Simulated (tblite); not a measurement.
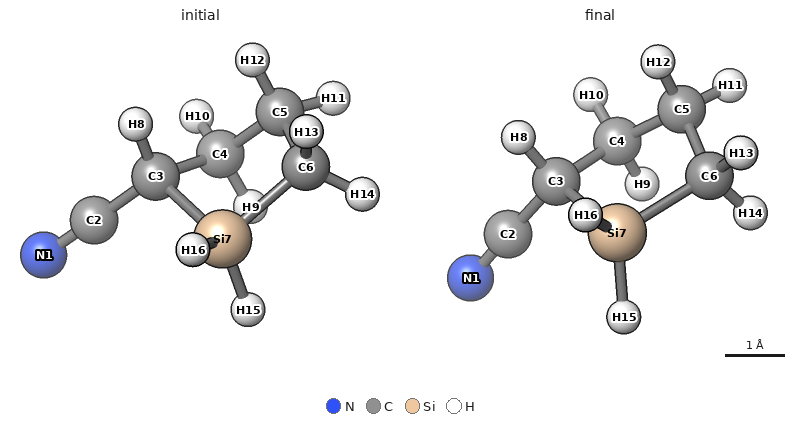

The structure of C5H9NSi before (left) and after (right) a relaxation, at one scale.

Style: ball-and-stick. Shown from a free direction.

Theory: tblite 0.8.0, GFN2-xTB geometry optimisation, gas phase. 

> What changed between the two?

H15 moves most after the best rigid fit: 0.81 Å. By element the largest moves are H 0.81 Å, N 0.66 Å, C 0.38 Å, Si 0.28 Å. Among the contacts that change: C6–H13 1.129 → 1.088 Å, C3–Si7 1.893 → 1.931 Å, C3–H8 1.116 → 1.094 Å, C6–Si7 1.889 → 1.906 Å. Bond angles that change, for instance: C4–C3–Si7 93.6° → 104.4°, C6–Si7–H15 107.5° → 114.0°, C2–C3–H8 114.3° → 107.8°. Among other motions, torsion angles change about C6–Si7 by about 30°, C3–Si7 by about 30°, C3–C4 by about 25°. After 75 geometry steps the energy has fallen by 47.7 kJ/mol. The run took 0.82 s on 1 thread of Arm Neoverse N1, with other jobs on the host.
